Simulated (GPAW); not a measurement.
# B₂H₃F: calculation of the molecule and its ions

System: B₂H₃F, SMILES BBF.
Method: optPBE-vdW/real-space grid, scalar-relativistic datasets (GPAW 26.7.0).

The geometry comes from this level: GFN2-xTB.

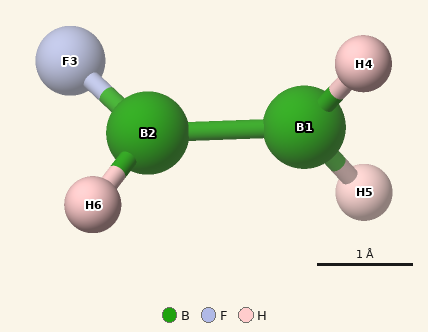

**Figure 1.** The structure as given in the input (ball-and-stick view, seen at a tilt; atoms are numbered from 1 in the order of the input).

**Input (run.py)**
```python
from ase.io import read
from gpaw import GPAW

# Atomic positions
molecule = read('b2fh3.sdf')
molecule.center(vacuum=4.0)

energies = {}
for name, charge, unpaired in [('neutral', 0, 0), ('oxidised', 1, 1)]:
    molecule.set_initial_magnetic_moments([unpaired / len(molecule)] * len(molecule))
    calculator = GPAW(mode='fd',
                      poissonsolver={'name': 'fd'},
                      occupations={'name': 'methfessel-paxton', 'width': 0.01, 'fixmagmom': unpaired > 0},
                      charge=charge,
                      maxiter=100,
                      symmetry='off',
                      eigensolver={'name': 'rmm-diis', 'niter': 1},
                      xc={'name': 'optPBE-vdW', 'backend': 'libvdwxc'},
                      h=0.18,
                      txt=f'{name}.txt')
    molecule.calc = calculator
    energies[name] = molecule.get_potential_energy()
    print(f'{name:10} {energies[name]:12.5f} eV')

ip = energies['oxidised'] - energies['neutral']
print(f'Vertical IP             {ip:.3f} eV')
```

**File b2fh3.sdf**
```

     RDKit          3D

  6  5  0  0  0  0  0  0  0  0999 V2000
   -0.4137    0.2216   -0.7058 B   0  0  0  0  0  0  0  0  0  0  0  0
    0.3911   -0.2041    0.6675 B   0  0  0  0  0  0  0  0  0  0  0  0
    1.3011    0.5357    1.2815 F   0  0  0  0  0  0  0  0  0  0  0  0
   -0.0297   -0.0704   -1.7726 H   0  0  0  0  0  0  0  0  0  0  0  0
   -1.4518    0.7625   -0.6782 H   0  0  0  0  0  0  0  0  0  0  0  0
    0.2029   -1.2454    1.2076 H   0  0  0  0  0  0  0  0  0  0  0  0
  2  1  1  0
  3  2  1  0
  4  1  1  0
  5  1  1  0
  6  2  1  0
M  END
$$$$
```

Hardware: 1 thread of AMD EPYC (Zen 5), 32 GiB of memory available, shared host.

Command:
```bash
OMP_NUM_THREADS=1 python run.py
```

**Log**
```
neutral       -37.66595 eV
oxidised      -26.80210 eV
Vertical IP             10.864 eV
```

**Summary**

| quantity | value |
| --- | --- |
| outcome | converged |
| ionisation energy | 10.86 eV |
| wall time | 1.8 min |
| peak memory | 1.3 GiB |

**Remarks**

Settings chosen away from the usual ones: solver set to rmm-diis; niter set to 1; smear set to methfessel-paxton (from fermi-dirac); width set to 0.01 (from 0.02).
